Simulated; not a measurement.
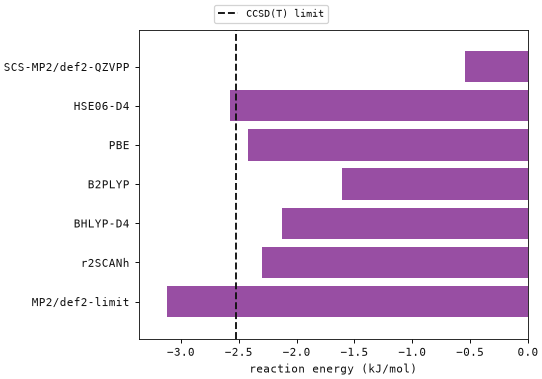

Electronic reaction energy of GeHSF ([F][Ge][SH]) [singlet] + CH₄S (CS) → CH₃FGeS (C[S][Ge][F]) [singlet] + H₂S (S) (SMILES in brackets) at several levels (functionals in def2-TZVPP unless a basis is named), isolated molecules at PBE0-D4 triple-zeta geometries, minima by their frequencies, no zero-point or thermal terms. The line is frozen-core CCSD(T) at the basis limit (MP2 extrapolated from triple and quadruple zeta, plus CCSD(T) less MP2 in a smaller set). B2PLYP holds a correlation term that converges slowly with the basis, so part of the distance to the limit is basis error. No dispersion term is added to PBE, B2PLYP and r2SCANh. The distance of SCS-MP2/def2-QZVPP to the limit includes basis error.

Question: What range do the values span, the line included?

Answer: From −3.1 kJ/mol (MP2/def2-limit) to −0.5 kJ/mol (SCS-MP2/def2-QZVPP).

Question: What do zero-point energy and temperature add?

Answer: Zero-point change −3.1 kJ/mol; at 298.15 K and 1 bar the CCSD(T) limit plus thermal terms gives an enthalpy of reaction of −3.2 and a free energy of −0.5 kJ/mol (harmonic PBE0-D4 modes, ideal gas).

Note: no scalar relativity up to krypton; outer-core shells are correlated without core-valence functions, which makes the correlated values less sure; one conformer of each flexible molecule.
